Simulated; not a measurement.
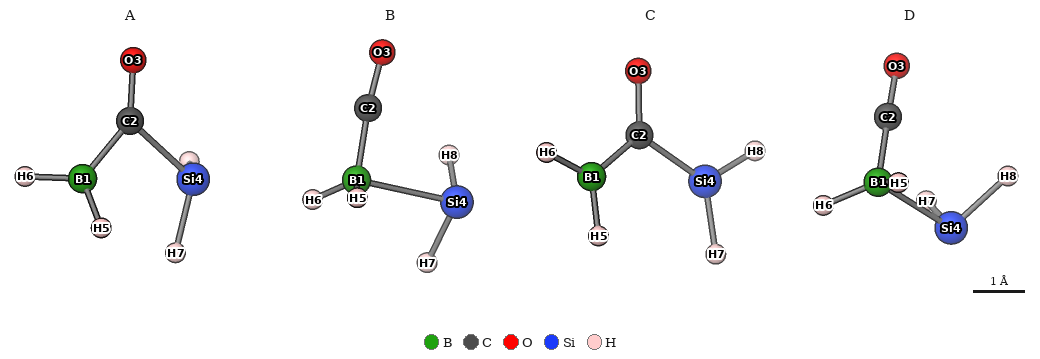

4 geometries from one relaxation of CH4BOSi (charge −1), in shuffled order. The picture is a ball-and-stick view, seen from a free direction.

Theory: RKS PBE0-D4/def2-TZVPD. (force threshold 0.005 eV/Å; at most 200 steps)

Question: Order the frames from highest to lowest energy.

Answer: C, A, B, D. They are steps 0, 13, 32, 47, at +126.9 kJ/mol, +69.1 kJ/mol, +24.3 kJ/mol relative to the last. The atom that moves furthest after the best rigid fit is H7 (1.80 Å). By element the largest moves are H 1.80 Å, Si 1.01 Å, B 0.56 Å, C 0.43 Å, O 0.34 Å. Among the contacts that change: C2–Si4 1.831 → 2.629 Å, O3–Si4 2.675 → 3.411 Å, B1–Si4 2.858 → 2.151 Å, C2–O3 1.293 → 1.159 Å. New bonds form: B1–Si4 (2.86 → 2.15 Å). Bonds break: C2–Si4 (1.83 → 2.63 Å). Among the angles between lasting bonds that change: B1–C2–O3 126.7° → 178.6°, H7–Si4–H8 108.2° → 94.4°, C2–B1–H6 122.8° → 112.1°. The energy falls by 126.9 kJ/mol in 46 accepted moves (47 points after the start). Largest force component: 2.1 eV/Å at the start, 0.0029 eV/Å at the end. The line search rejected the trial step at point 6 of the run.

Run time: the PBE0-D4/def2-TZVPD relaxation behind this (8 atoms in its input) took 3.7 min (wall time) on 2 threads of Arm Neoverse V1. Launch command: `dft run in.yaml --threads 2 --pin off --events-out ev --progress --plain --max-ram 4352MiB`. The host was shared with other jobs. The program was a development build.
